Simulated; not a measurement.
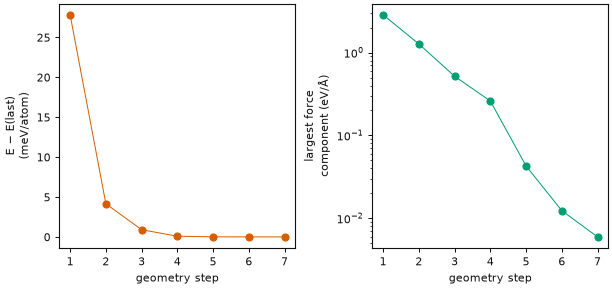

History of a geometry optimisation. The run: H₈C₅O₂ (15 atoms in the cell), by the program, DFT PBE, scalar-relativistic, plane waves, PAW; cutoff 420 eV, 1×1×1 k-mesh, Gaussian smearing of 0.005 eV. Only the atoms move.

The optimisation met its thresholds at geometry 7, counting the start as the first. The energy fell by about 28 meV/atom from the first step to the last. The largest force component goes from about 2.9 eV/Å at the start to 6 × 10⁻³ eV/Å at the end.

Run time: the PBE relaxation behind this (15 atoms in its input) needed 23 s of wall time on 4 threads of Intel Xeon 6975P-C (Granite Rapids). The host was shared, and the program was a development build.
